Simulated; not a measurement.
# CH₂+ (doublet): trial inputs and their diagnosis at angle H2–C1–H3 = 180.0°

2 inputs are run for CH₂+ (doublet) as typed; the log has to tell whether the result can be used and what must change.

Computed with an electronic-structure code, Gaussian basis. Level: the settings change from run to run.

8 further runs of the same task are left out: 5 that didn't finish, 3 set aside as unsound or not needed.

### 1 The system

The geometry derives from a PBE0/def2-TZVP stationary point (not a proven minimum). One angle is set to the value named; bond lengths are kept.

3 atoms, charge 1, spin multiplicity 2.

Atoms are counted from 1 here; the program's logs count them from 0.

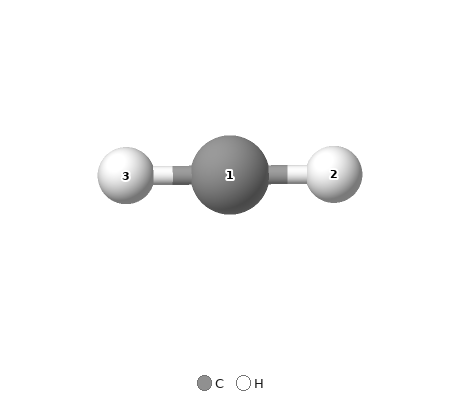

The structure; carbon grey, hydrogen white; atoms are numbered from 1 in the order of the file.

### 2 Try 1

File in.yaml:

```yaml
crystal:
  periodic: [false, false, false]
  atoms:
    - {symbol: C, position_ang: [0.000000, 0.000000, 0.000000]}
    - {symbol: H, position_ang: [0.000000, 0.000000, -1.093537]}
    - {symbol: H, position_ang: [0.000000, 0.000000, 1.093537]}
basis:
  gaussian: {orbitals: STO-3G}
total_charge: 1
correlation: {method: sc_nevpt2, electrons: all, active_space: {window: {electrons: 3, orbitals: 3}}}
magnetization: {spin_polarized: true, initial_magnetization: 1}
```

Command:

```sh
dft run in.yaml --threads 1 --pin off --events-out ev --progress --plain --max-ram 2393MiB
```

The program printed:

```text
Error: invalid value for `correlation.active_space`: it starts from restricted Hartree–Fock orbitals; set hamiltonian.xc: hf without magnetization.spin_polarized
```

Wall time 0.03 s (1 thread of Arm Neoverse V2, shared host).

Diagnosis: The run was refused. An active space is asked on unrestricted orbitals. Cure: drop spin_polarized: true.

### 3 Try 2

File in.yaml:

```yaml
crystal:
  periodic: [false, false, false]
  atoms:
    - {symbol: C, position_ang: [0.000000, 0.000000, 0.000000]}
    - {symbol: H, position_ang: [0.000000, 0.000000, -1.093537]}
    - {symbol: H, position_ang: [0.000000, 0.000000, 1.093537]}
basis:
  gaussian: {orbitals: "6-31G*"}
total_charge: 1
magnetization: {spin_polarized: false, initial_magnetization: 1}
hamiltonian: {xc: {name: B3LYP}}
correlation: {method: bccd, electrons: valence}
scf: {lower_state_search: full}
frozen_core: true
```

The command is unchanged.

The program printed:

```text
Error: YAML parse error: error: line 14 column 1: unknown field `frozen_core`, expected one of crystal, accuracy, basis, kpoints, hamiltonian, magnetization, projection, total_charge, correlation, batch, efield, external_charges, scf, relax, neb, saddle, md, ramp, phonons, dielectric, real_time, elastic, magnetic_configurations, gw, evaluate, workflow, output, checkpoint, execution
  --> <input>:14:1
   |
12 | correlation: {method: bccd, electrons: valence}
13 | scf: {lower_state_search: full}
14 | frozen_core: true
   | ^ unknown field `frozen_core`, expected one of crystal, accuracy, basis, kpoints, hamiltonian, magnetization, projection, total_charge, correlation, batch, efield, external_charges, scf, relax, neb, saddle, md, ramp, phonons, dielectric, real_time, elastic, magnetic_configurations, gw, evaluate, workflow, output, checkpoint, execution
```

Wall time 0.03 s (1 thread of Arm Neoverse V2, shared host).

**Diagnosis.** The run was refused. The input holds a key that the program doesn't read here. Cure: remove it or spell it as the reference does.

### 4 Summary

| try | level | ended | cause | time |
| --- | --- | --- | --- | --- |
| 1 | NEVPT2(3,3)/STO-3G | refused | an active space is asked on unrestricted orbitals | 0.03 s |
| 2 | BCCD/6-31G* | refused | the input holds a key that the program doesn't read here | 0.03 s |

2 refused.
